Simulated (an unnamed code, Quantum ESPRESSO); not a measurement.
# Complex bands of CaS, rock salt type, lattice constant set to 5.624 Å, part 3 of 3

How good a tunnel barrier is CaS, rock salt type, lattice constant set to 5.624 Å?

Quantum ESPRESSO 7.5; plane-wave DFT, LDA, GBRV ultrasoft pseudopotentials; cross-check by the unnamed code with PAW datasets.

So far. Step 2 (Ground state): The run needed 11 iterations to bring the estimated error under 1e-09 Ry.

## Step 4: Complex bands with pwcond.x, with nz1 = 11

Level of this step: complex band structure by pwcond; plane-wave DFT, LDA, GBRV ultrasoft pseudopotentials (Quantum ESPRESSO).

How much does a setting matter? One run is repeated with a change.

Input file cbs.w.in:

```
&inputcond
  outdir = './out'
  prefixl = 'scf'
  band_file = 'cbs.w'
  ikind = 0
  ewind = 4.0
  epsproj = 1e-05
  nz1 = 11
  energy0 = 7.44
  denergy = -0.24
/
4
  0.00000000 0.00000000 1.00000000
  0.50000000 0.00000000 1.00000000
  0.50000000 0.50000000 1.00000000
  0.25000000 0.00000000 1.00000000
40
```

The run is started by

```console
$ OMP_NUM_THREADS=1 mpirun -n 2 pwcond.x -in cbs.w.in > cbs.w.out
```

Numbers of over 12 decimals in the logs are rounded to 6 here.

Log:

```text
[banner, memory and clock lines left out]
Program PWCOND v.7.5 starts
[citation notice left out]

[...]
./out/scf.save/

     IMPORTANT: XC functional enforced from input :
     Exchange-correlation= PZ
                           (   1   1   0   0   0   0   0)
     Any further DFT definition will be discarded
     Please, verify this is what you really want

     Check: negative core charge=   -0.000001
     Reading collected, re-writing distributed wavefunctions

===== INPUT FILE containing the left lead =====

     GEOMETRY:

     lattice parameter (alat)  =       7.5150  a.u.
     the volume                =     600.2091 (a.u.)^3
     the cross section         =      56.4753 (a.u.)^2
     l of the unit cell        =       1.4142 (alat)
     number of atoms/cell      =            4
     number of atomic types    =            2

     crystal axes: (cart. coord. in units of alat)
               a(1) = (  1.0000  0.0000  0.0000 )
               a(2) = (  0.0000  1.0000  0.0000 )
               a(3) = (  0.0000  0.0000  1.4142 )

   Cartesian axes

     site n.     atom                  positions (alat units)
          1        Ca     tau(  1)=(  0.0000  0.0000  1.4142  )
          2        S      tau(  2)=(  0.5000  0.5000  1.4142  )
          3        Ca     tau(  3)=(  0.5000  0.5000  0.7071  )
          4        S      tau(  4)=(  0.0000  0.0000  0.7071  )

     nr1s                      =           32
     nr2s                      =           32
     nr3s                      =           45
     nr1sx                     =           32
     nr2sx                     =           32
     nr3sx                     =           45
     nr1                       =           36
     nr2                       =           36
     nr3                       =           48
     nr1x                      =           36
     nr2x                      =           36
     nr3x                      =           48

 _______________________________
  Radii of nonlocal spheres:

     type       ibeta     ang. mom.          radius (alat units)
       Ca         1         0                    0.2677
       Ca         2         0                    0.2677
       Ca         3         1                    0.2677
       Ca         4         1                    0.2677
       Ca         5         2                    0.2677
       Ca         6         2                    0.2677
       S          1         0                    0.2006
       S          2         0                    0.2006
       S          3         1                    0.2006
       S          4         1                    0.2006
       S          5         2                    0.2006
       S          6         2                    0.2006
----- General information -----

----- Complex band structure calculation -----

     nrx                       =           32
     nry                       =           32
     nz1                       =           11

     energy0               =         7.4E+00
     denergy               =        -2.4E-01
     nenergy               =         40
     ecut2d                =         4.0E+01
     ewind                 =         4.0E+00
     epsproj               =         1.0E-05

     number of k_|| points=    4
                       cryst. coord.
        k(    1) = (   0.0000000   0.0000000), wk =   0.2500000
        k(    2) = (   0.5000000   0.0000000), wk =   0.2500000
        k(    3) = (   0.5000000   0.5000000), wk =   0.2500000
        k(    4) = (   0.2500000   0.0000000), wk =   0.2500000
----- Information about left lead -----

     nocros                   =           36
     noins                    =           36
     norb                     =          108
     norbf                    =          108
     nrz                      =           45

      iorb      type   ibeta   ang. mom.   m       position (alat)
        1        1       1        0        1   taunew(   1)=(  0.0000  0.0000  0.0000)
        2        1       2        0        1   taunew(   2)=(  0.0000  0.0000  0.0000)
[...]
108        2       6        2        5   taunew( 108)=(  0.5000  0.5000  1.4142)
 ngper, shell number =          177          27
 ngper, n2d =          177          87
---  E-Ef =    7.4400000  k =    0.0000000   0.0000000
---  ie =          1  ik =          1
 Nchannels of the left tip =            2
 Right moving states:
   k1(2pi/a)   k2(2pi/a)   E-Ef (eV)
   0.2405821   0.0000000   7.4400000
   0.3930444  -0.0000000   7.4400000
 Left moving states:
   k1(2pi/a)   k2(2pi/a)   E-Ef (eV)
  -0.2405821  -0.0000000   7.4400000
  -0.3930444  -0.0000000   7.4400000

---  E-Ef =    7.2000000  k =    0.0000000   0.0000000
---  ie =          2  ik =          1
 Nchannels of the left tip =            2
 Right moving states:
   k1(2pi/a)   k2(2pi/a)   E-Ef (eV)
   0.1989916   0.0000000   7.2000000
   0.3703003  -0.0000000   7.2000000
 Left moving states:
   k1(2pi/a)   k2(2pi/a)   E-Ef (eV)
  -0.1989916  -0.0000000   7.2000000
  -0.3703003  -0.0000000   7.2000000
[... further energies and points left out ...]
---  E-Ef =   -1.6800000  k =    0.2500000   0.0000000
---  ie =         39  ik =          4
 Nchannels of the left tip =            2
 Right moving states:
   k1(2pi/a)   k2(2pi/a)   E-Ef (eV)
  -0.1558315  -0.0000000  -1.6800000
   0.1908363   0.0000000  -1.6800000
 Left moving states:
   k1(2pi/a)   k2(2pi/a)   E-Ef (eV)
   0.1558315  -0.0000000  -1.6800000
  -0.1908363   0.0000000  -1.6800000

---  E-Ef =   -1.9200000  k =    0.2500000   0.0000000
---  ie =         40  ik =          4
 Nchannels of the left tip =            2
 Right moving states:
   k1(2pi/a)   k2(2pi/a)   E-Ef (eV)
   0.0644943   0.0000000  -1.9200000
  -0.2386000  -0.0000000  -1.9200000
 Left moving states:
   k1(2pi/a)   k2(2pi/a)   E-Ef (eV)
  -0.0644943   0.0000000  -1.9200000
   0.2386000  -0.0000000  -1.9200000

[...]
```

Beside the run it was changed from:

```tsv
quantity	this run	unchanged run	difference
peak of the smallest κ at the zone centre (Å⁻¹)	0.219	0.219	0
peak of the smallest κ at (1/2, 0) (Å⁻¹)	0.548	0.548	0
peak of the smallest κ at (1/2, 1/2) (Å⁻¹)	0.263	0.263	0
```

The physical values in this table stay within 0.05 %.

## Step 5: Cross-check with the unnamed code

As a check, the same structure is run in the unnamed code.

Level of this step: plane-wave DFT, LDA, unnamed-code PAW (unnamed code).

Input file input.yaml:

```yaml
crystal:
  lattice:
    - [3.9767685374, 0.0, 0.0]
    - [0.0, 3.9767685374, 0.0]
    - [0.0, 0.0, 5.624]
  atoms:
    - { symbol: Ca, position: [0.0, 0.0, 0.0] }
    - { symbol: S, position: [0.5, 0.5, 0.0] }
    - { symbol: Ca, position: [0.5, 0.5, 0.5] }
    - { symbol: S, position: [0.0, 0.0, 0.5] }
kpoints:
  mp_grid: { grid: [6, 6, 6] }
hamiltonian:
  xc: lda
scf:
  occupations: { method: fixed }
  convergence: { dr2_threshold: 1.0e-09 }
output:
  transmission:
    leads: [[0, 0]]
    kpoints: [[0, 0], [0.5, 0], [0.5, 0.5], [0.25, 0]]
    e_range: [-1.92, 7.44]
    de: 0.24
```

The run is started by

```console
$ dft run input.yaml --threads 2 --pin off --max-ram 4096MiB --backend cpu --events-out ev --progress --plain --runs-dir out
```

Log:

```text
Engine: dft, x86_64-unknown-linux-gnu
Pseudopotentials: kind: paw
Pseudopotential: Ca, paw, valence charge 10, recommended cutoff 420 eV (normal), Ca.paw
Pseudopotential: S, paw, valence charge 6, recommended cutoff 420 eV (normal), S.paw
Functional definition: SPW92
  exchange = slater_x
  correlation = pw_c
Crystal: 4 atoms, lattice volume = 88.942 Å³
Basis set: ecut = 420 eV, 1739 PW (Γ)
Bands: 20, of which v1, the nominal top of the filled ones, is band 16 counted from 1 (15 counted from 0)
Symmetry: 32 space group operations
Space group: Fm-3m (ITA 225), of the structure as read, at distance tolerance 4.5e-5 Å
k-points: 40 of 216
Non-local potential: Ca, projectors of the file, l = 0: 3, l = 1: 2, l = 2: 2
Non-local potential: S, projectors of the file, l = 0: 2, l = 1: 2, l = 2: 2
PAW form: soft (Blöchl's): semilocal exchange-correlation on the pseudo side does not see the compensation charge
PAW frozen core: Ca, regenerated for the run's functional, and the local potential with it (the file was generated under x = pbe(κ = 0.804, μ = 0.219515), c = pbe(β = 0.066725))
PAW frozen core: S, regenerated for the run's functional, and the local potential with it (the file was generated under x = pbe(κ = 0.804, μ = 0.219515), c = pbe(β = 0.066725))
PAW one-centre angular grid: Ca, 110 points (default); XC on 64 Gauss nodes
PAW one-centre angular grid: S, 110 points (default); XC on 64 Gauss nodes
Initial density: superposition of atomic densities (neutral atoms: chi_scale 0, normalization atom), corrected by the library's trained network
Initial wavefunctions: pseudopotential atomic-orbital guess
Functional: x = slater, c = lda
SCF iter   1: F=—  HF=-5293.390800 eV  |F-HF|=—  |Δ(HF+E_count)|=         —  Δρ=5.80e-3  dr2=2.98e-2  ethr=1.77e-3  ⟨swp⟩=4.4  Hψ=3456  notcnv=0  defer=62
preconditioner: auto → Resta (q_TF=auto, 2.301 Å⁻¹)  ε∞=2.8  [insulator: Δε(μ)=1.972 eV  Ē_g=15.389 eV  n_scr=20 (ndim 8)  ℏωp=20.8 eV  f_vac=0.000  ε∞_Penn≈2.8]
SCF iter   2: F=—  HF=-5293.383538 eV  |F-HF|=—  |Δ(HF+E_count)|=   7.26e-3  Δρ=3.06e-3  dr2=6.41e-3  ethr=9.30e-5  ⟨swp⟩=2.6  Hψ=1431  notcnv=0  defer=76
SCF iter   3: F=—  HF=-5293.381934 eV  |F-HF|=—  |Δ(HF+E_count)|=   1.60e-3  Δρ=4.38e-4  dr2=1.03e-4  ethr=2.00e-5  ⟨swp⟩=2.1  Hψ=1128  notcnv=0  defer=76
SCF iter   4: F=—  HF=-5293.381938 eV  |F-HF|=—  |Δ(HF+E_count)|=   3.83e-6  Δρ=4.82e-5  dr2=2.31e-6  ethr=3.21e-7  ⟨swp⟩=1.5  Hψ=850  notcnv=0  defer=45
SCF iter   5: F=—  HF=-5293.381938 eV  |F-HF|=—  |Δ(HF+E_count)|=   6.52e-7  Δρ=1.97e-5  dr2=5.53e-7  ethr=7.21e-9  ⟨swp⟩=2.6  Hψ=1386  notcnv=0  defer=28
SCF iter   6: F=—  HF=-5293.381938 eV  |F-HF|=—  |Δ(HF+E_count)|=   1.68e-7  Δρ=2.93e-6  dr2=6.16e-9  ethr=1.73e-9  ⟨swp⟩=2.0  Hψ=1129  notcnv=0  defer=28
SCF iter   7: F=-5293.381938 eV  HF=-5293.381938 eV  |F-HF|=7.19e-11  |Δ(HF+E_count)|=   2.03e-9  Δρ=6.06e-7  dr2=2.77e-10  ethr=3.13e-12  ⟨swp⟩=7.2  Hψ=3666  notcnv=0
SCF 1 converged in 7 iterations: F = -5293.381938 eV  dr2 = 2.77e-10
  greatest PAW one-centre occupation: 0.996 electrons in one spin orbital (limit 2), on the Ca atom at site 2 (counted from 0), in its partial waves of l = 0
transmission: 9 of 36 steps passed
transmission: 18 of 36 steps passed
transmission: 27 of 36 steps passed
transmission: 36 of 36 steps passed
SCF converged after 7 iterations
Free energy (F): -5293.381938 eV
Harris-Foulkes:  -5293.381938 eV  (|F-HF|=7.19e-11)
Internal energy: -5293.381938 eV  (E = F + TS)
E sigma→0 (E₀):  -5293.381938 eV
Fermi energy:    6.138623 eV
--- Per-component energies (eV) ---
  E_band       = -260.490651
  E_kinetic    = 773.595152
  E_local      = -1620.928345  (includes V_loc(G=0)·N_el)
  E_nonlocal   = 192.285267
  E_hartree    = 528.717952
  E_xc         = -466.405039
  E_vxc        = -519.994186  (∫ρ·V_xc dr)
  E_paw        = -2770.192316  (= ΣΔE_a)
  E_vpaw       = -142.884345  (= ΣTr[D̂ρ^β])
  E_aug_tail   = -0.000008  (compensation charges beyond the density's cutoff)
  E_ewald      = -1931.327328
  E_core_change = 0.872727  (= ΣΔE_core)
  E_smearing   = -0.000000  (= −TS)
  E_closure    = 0.000000  (closes the sum)
  Σ components = -5293.381938   (vs F -5293.381938, Δ=0.00e0)
--- Band table (eV; the first three rows and the last of 40) ---
  k-point 0: bands = [... 12 lower, 5.2913, 6.1386, 6.1386, 6.1386, 8.1981, 10.0929, 10.0929, 10.0929]
  k-point 1: bands = [... 12 lower, 5.3178, 5.6208, 6.0297, 6.0297, 8.2915, 9.9100, 10.3769, 10.3769]
  k-point 2: bands = [... 12 lower, 5.4051, 5.4051, 5.7943, 5.7943, 8.5625, 9.4738, 10.8430, 10.9656]
  k-point 39: bands = [... 12 lower, 4.2438, 4.2438, 4.4680, 4.4680, 10.8199, 10.8199, 10.8199, 10.8199]
--- Transmission ---
  basis      : 137 plane waves across, 9 finite elements along
  points     : 4, as listed
  energies   : 40 from -1.920000 to 7.440000 eV about the Fermi level, 0.240000 eV apart; the leads are filled to 1.029753 eV, and channels, transmission and decay are at 0.960000 eV
  crystal 0  : Ca2S2, at the sites [0, 0], period 5.6240 Å: whole cells are its period
    offset         : up to 0.0000 Å between an atom of the period and one for which it stands
    channels       : 0.000000e0 a spin
    conductance    : none, the energies end too early or step too widely for 300 K: set another output.transmission.e_range or a lower de, or, where they end at an eighth of basis.ecutwfc, a higher one
    slowest decay  : 0.1914 /Å at (0.0000, 0.0000)
```

The job ended after 24 s (2 threads; peak memory 0.46 GiB; 31 s of CPU time).

This step gave:

- free energy: -5293.3819 eV
- symmetry operations: 32
- slowest decay at the grid energy nearest mid-gap: 0.1914 Å⁻¹
- peak of the smallest κ at the zone centre: 0.2192 Å⁻¹
- peak of the smallest κ at (1/2, 0): 0.5481 Å⁻¹
- peak of the smallest κ at (1/2, 1/2): 0.2633 Å⁻¹
- peak of the smallest κ at (1/4, 0): 0.3831 Å⁻¹
- valence top, on the run's zero: 6.139 eV

K across = (0, 0) in the cell's reciprocal vectors; values within 0.0025 1/Å of each other count once, columns are sorted by size at each energy, a dash where no further value was kept. The Im kz of the slowest decaying states by energy, zero at the highest filled level of the SCF mesh:

```tsv
energy (eV)	decay 1 (Å⁻¹)	decay 2 (Å⁻¹)	decay 3 (Å⁻¹)
-1.92	0.357	0.861	1.12
-1.20	0.443	0.674	1.02
-0.48	0.477	0.848	0.912
0.00	0.00282	0.488	0.827
0.24	0.110	0.240	0.490
0.96	0.191	0.376	0.490
1.68	0.217	0.369	0.395
2.40	0.215	0.364	0.459
3.12	0.189	0.289	0.430
3.84	0.114	0.119	0.391
4.56	0.0691	0.199	0.297
5.28	0.259	0.392	0.674
6.00	0.0595	0.434	0.569
6.72	0.145	0.334	0.453
7.44	0.334	0.354	0.450
```

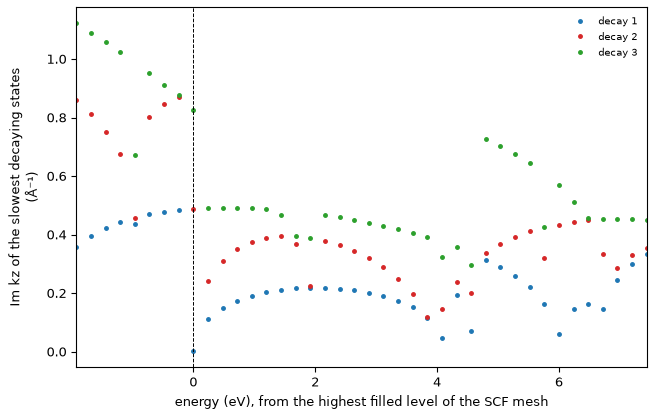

Im kz of the slowest decaying states, plotted against energy.

K across = (0, 0) in the cell's reciprocal vectors. Re kz of states that move upwards against energy, zero at the highest filled level of the SCF mesh:

```tsv
energy (eV)	channel 1 (Å⁻¹)	channel 2 (Å⁻¹)	channel 3 (Å⁻¹)	channel 4 (Å⁻¹)	channel 5 (Å⁻¹)
-0.96	-0.277	-	-	-	-
0.00	-	-	-	-	-
0.96	-	-	-	-	-
1.92	-	-	-	-	-
2.88	-0.543	-	-	-	-
4.08	0.122	0.122	-	-	-
5.04	0.156	0.391	0.391	0.520	0.556
6.00	-0.514	-0.514	0.284	-	-
6.96	0.156	0.389	-	-	-
```

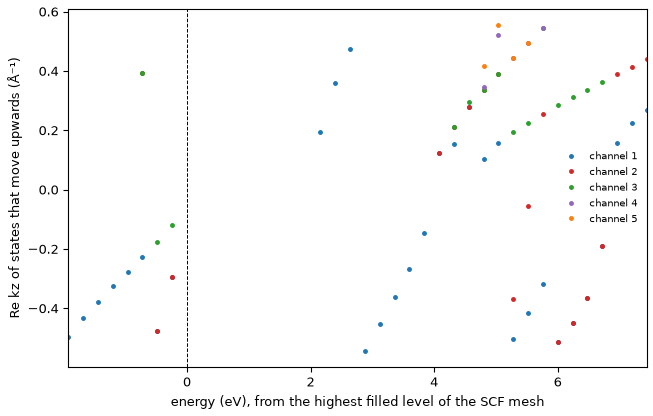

Re kz of states that move upwards, plotted against energy.

K across = (1/2, 0) in the cell's reciprocal vectors; values within 0.0025 1/Å of each other count once, columns are sorted by size at each energy, a dash where no further value was kept. Table of Im kz of the slowest decaying states by energy, zero at the highest filled level of the SCF mesh:

```tsv
energy (eV)	decay 1 (Å⁻¹)	decay 2 (Å⁻¹)	decay 3 (Å⁻¹)
-0.96	0.447	0.465	-
0.00	0.539	0.660	1.45
0.96	0.546	0.680	1.35
1.92	0.519	0.652	1.23
2.88	0.461	0.589	1.10
4.08	0.320	0.455	0.911
5.04	0.0314	0.239	0.699
6.00	0.0482	1.32	1.41
6.96	0.227	0.532	1.16
```

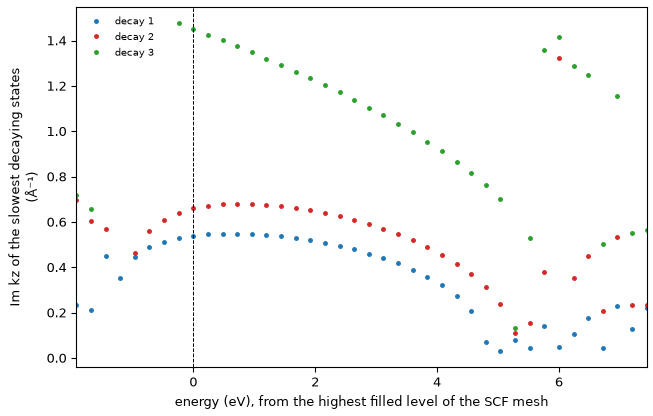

Im kz of the slowest decaying states, plotted against energy.

K across = (1/2, 1/2) in the cell's reciprocal vectors; values within 0.0025 1/Å of each other count once, columns are sorted by size at each energy, a dash where no further value was kept. Im kz of the slowest decaying states against energy, zero at the highest filled level of the SCF mesh:

```tsv
energy (eV)	decay 1 (Å⁻¹)	decay 2 (Å⁻¹)	decay 3 (Å⁻¹)
-1.92	0.202	1.15	-
-1.20	1.16	-	-
-0.48	0.196	0.200	1.16
0.00	0.252	0.274	1.15
0.24	0.262	0.297	1.15
0.96	0.246	0.335	1.12
1.68	0.162	0.348	1.09
2.40	0.345	1.06	1.18
3.12	0.327	1.01	1.07
3.84	0.295	0.936	0.963
4.56	0.244	0.764	0.901
5.28	0.147	0.496	0.827
6.00	0.135	0.734	1.08
6.72	0.076	0.544	0.605
7.44	0.395	0.484	0.953
```

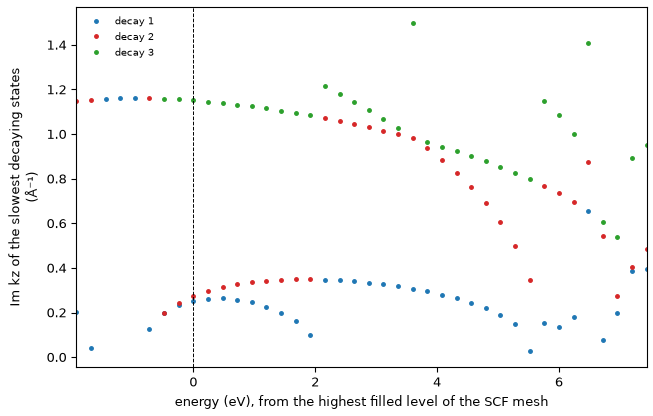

Im kz of the slowest decaying states against energy.

K across = (1/4, 0) in the cell's reciprocal vectors; values within 0.0025 1/Å of each other count once, columns are sorted by size at each energy, a dash where no further value was kept. Im kz of the slowest decaying states against energy, zero at the highest filled level of the SCF mesh:

```tsv
energy (eV)	decay 1 (Å⁻¹)	decay 2 (Å⁻¹)	decay 3 (Å⁻¹)
-0.96	0.234	0.647	0.730
0.00	0.321	0.428	0.577
0.96	0.381	0.508	0.543
1.92	0.370	0.491	0.505
2.88	0.311	0.417	0.420
4.08	0.194	0.492	0.681
5.04	0.310	0.398	0.536
6.00	0.173	0.188	0.340
6.96	0.0528	0.281	0.288
```

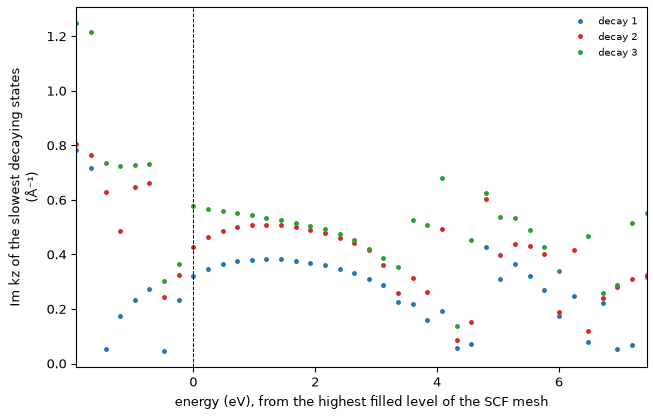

Im kz of the slowest decaying states, plotted against energy.

## Step 6: A check by hand

T falls as exp(−2κd). With κ = 0.195 1/Å, 10 Å of barrier pass exp(−2 × 0.195 × 10) = 0.020 of that channel, interfaces aside.

## Step 7: Summary of results

```json
{"gap on the SCF mesh": "2.06 eV", "smallest κ at mid-gap among the four k points, at the zone centre": "0.195 Å⁻¹", "peak of the smallest κ in the stop band at the zone centre": "0.219 Å⁻¹", "peak of the smallest κ in the stop band at (1/2, 0)": "0.548 Å⁻¹", "peak of the smallest κ in the stop band at (1/2, 1/2)": "0.263 Å⁻¹", "peak of the smallest κ in the stop band at (1/4, 0)": "0.383 Å⁻¹", "energy of the peak at the zone centre, over the highest filled level": "1.92 eV", "peak at the zone centre by the unnamed code": "0.219 Å⁻¹"}
```

What this shows: With a gap of 2.06 eV on the mesh, the smallest κ at mid-gap among the four k points, at the zone centre is 0.195 Å⁻¹ (LDA, GBRV ultrasoft). For a barrier with the Fermi level at mid-gap the slowest state found, at the zone centre, loses a factor of ten in probability every 5.9 Å or so. Stop bands away from the zone centre are mostly wider than the gap, so their peaks can lie above the conduction bottom. At the zone centre pwcond's peak is 0.219 and the unnamed code's 0.219 1/Å, 0 % apart. The cell is the a/√2 one, turned by 45°, with two primitive cells, so X along [001] folds onto kz = 0. A semilocal gap is too small, often by a third to a half and by more in narrow-gap crystals, so real barriers decay faster.

[Logs are printed without paths, hosts, clocks, repeated set-up lines and the standing remarks that a program may print on its own settings, such as how far it seeks lower states.]

[Hosts, paths, dates, database ids (printed as entryN), source tags and the programs' standing remarks are cut or masked in the printed files.]

[Maps of the electrostatic potential energy from the unnamed code leave out the sawtooth potential of an applied field or a dipole correction, so their vacuum need not be flat; planar profiles and work functions include it.]
